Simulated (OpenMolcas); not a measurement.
# SiN2H5 (SMILES N[SiH]N): a chain of runs

Wanted: a single-point energy (ROHF/ANO-RCC-MB), then the energy (CASSCF(3,3)/ANO-RCC-VDZP), then an energy scan (CASPT2(3,3)/ANO-RCC-VDZP), then an energy scan (SC-NEVPT2(3,3)/ANO-RCC-VDZP), then an energy scan (MC-PDFT[tPBE](3,3)/ANO-RCC-VDZP) of SiN2H5. 

Program for the calculation: OpenMolcas 26.06.

## Step 1: Starting point

The species is SiN2H5 (8 atoms), meant as a doublet with charge 0. As SMILES, `N[SiH]N`. The shape is that of a PBE0-D4/def2-TZVP optimisation. This is one conformer, not always the lowest.

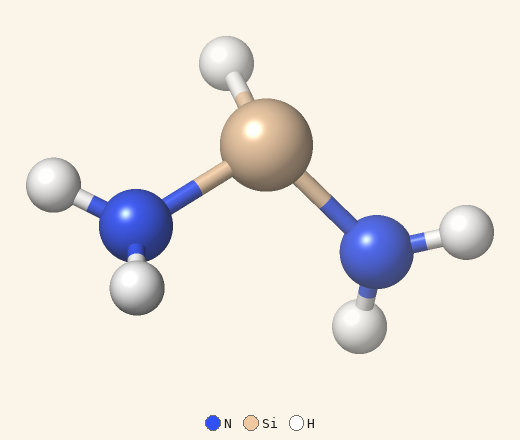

The structure, seen from a chosen angle (nitrogen blue, silicon light orange, hydrogen white).

## Step 2: A single-point energy at ROHF/ANO-RCC-MB (DKH2) (run 1)

The input, input.xyz:

```xyz
8

N     -1.027000     0.622100    -0.768300
Si     0.527700     0.579900    -0.050700
N      0.789500    -1.052600     0.425100
H     -1.817900     0.144500    -0.364600
H     -1.296600     1.349400    -1.406800
H      0.716400     1.354100     1.225100
H      0.730800    -1.794000    -0.255200
H      1.468900    -1.260500     1.139500
```

The input, step1.input:

```
&GATEWAY
  COORD=input.xyz
  BASIS=ANO-RCC-MB
  GROUP=NoSym

&SEWARD

&SCF
  UHF
  SPIN=2
  PRORBITALS=0

&RASSCF
  FILEORB=$Project.UnaOrb
  SPIN=2
  NACTEL=1 0 0
  INACTIVE=16
  RAS2=1
  OUTORBITALS=Canonical
  ORBLISTING=Nothing
```

On the command line:

```console
$ export MOLCAS_MEM=1860
$ pymolcas step1.input > step1.log
```

Log, shortened:

```text
--- Start Module: gateway ---
[...]
--- Stop Module: gateway /rc=_RC_ALL_IS_WELL_ ---
[...]
      Basis functions           24
[...]
--- Start Module: scf ---
[...]
       Convergence after  12 Iterations
[...]
::    Total SCF energy                               -401.1758846417
[...]
      Total spin, S                                     0.5017684017
[...]
--- Stop Module: scf /rc=_RC_ALL_IS_WELL_ ---
[...]
--- Start Module: rasscf ---
[...]
      Number of active orbitals                  1
[...]
      Spin quantum number                      0.5
[...]
      Active orbitals                            1
[...]
      Number of CSFs                             1
[...]
      Number of root(s) required                 1
[...]
      Convergence after  8 iterations
[...]
      printout of CI-coefficients larger than  0.05 for root  1
      energy=    -401.175232
      conf/sym  1     Coeff  Weight
             1  u   1.00000 1.00000
      Natural orbitals and occupation numbers for root  1
      sym 1:   1.000000
      ************************************************************************************************************************
      *                                                    Final results                                                     *
[...]
::    RASSCF root number  1 Total energy:   -401.17523241
[...]
      Total electronic charge=   33.000000
      Total            charge=   -0.000000
[...]
      Dipole Moment (debye):
      Origin of the operator (angstrom)=    0.1842    0.1637   -0.0964
                   X=  2.6333E-01               Y= -2.1024E-01               Z= -6.2662E-01           Total=  7.1147E-01
      Quadrupole Moment (debye*angstrom):
[...]
--- Stop Module: rasscf /rc=_RC_ALL_IS_WELL_ ---
[...]
```

Run time: 6 s. Hardware: 1 thread of Intel Xeon Platinum 8259CL at 2.50GHz (Skylake/Cascade Lake), shared host; peak memory 0.38 GiB.

## Step 3: The energy at CASSCF(3,3)/ANO-RCC-VDZP (DKH2, RICD fitting) (run 2)

input.xyz is that of step 2.

The input, step2.input:

```
&GATEWAY
Coord
input.xyz
Basis
ANO-RCC-MB
Group
NoSym
&SEWARD
&RASSCF
FileOrb
$CurrDir/step1.RasOrb
Alter
2
1 14 16
1 18 20
Spin
2
Nactel
3 0 0
Inactive
15
Ras2
3
OrbListing
Nothing
>>> COPY $Project.RunFile RUNFIL1
>>> COPY $Project.RasOrb INPORB
&GATEWAY
Coord
input.xyz
Basis
ANO-RCC-VDZP
Group
NoSym
RICD
&SEWARD
>>> COPY $Project.RunFile RUNFIL2
&EXPBAS
&RASSCF
FileOrb
$Project.ExpOrb
Spin
2
Nactel
3 0 0
Inactive
15
Ras2
3
OrbListing
Nothing
```

On the command line:

```console
$ export MOLCAS_MEM=1860
$ pymolcas step2.input > step2.log
```

Log, shortened:

```text
--- Start Module: gateway ---
[...]
      Basis functions           24
[...]
      Number of active orbitals                  3
[...]
      Spin quantum number                      0.5
[...]
      Active orbitals                            3
[...]
      Number of CSFs                             8
[...]
      Number of root(s) required                 1
[...]
      Convergence after 11 iterations
[...]
      printout of CI-coefficients larger than  0.05 for root  1
      energy=    -401.188860
      conf/sym  111     Coeff  Weight
             1  2u0   0.99383 0.98770
             8  0u2   0.09238 0.00853
      Natural orbitals and occupation numbers for root  1
      sym 1:   1.976952   1.000773   0.022275
      ************************************************************************************************************************
      *                                                    Final results                                                     *
[...]
::    RASSCF root number  1 Total energy:   -401.18886039
[...]
      Basis functions           71
[...]
      Convergence after 17 iterations
[...]
::    RASSCF root number  1 Total energy:   -401.48246684
[...]
      Total electronic charge=   33.000000
      Total            charge=   -0.000000
[...]
```

Run time: 12 s. Hardware: 1 thread of Intel Xeon Platinum 8259CL at 2.50GHz (Skylake/Cascade Lake), shared host; peak memory 0.38 GiB.

[end of part 1 of 4]
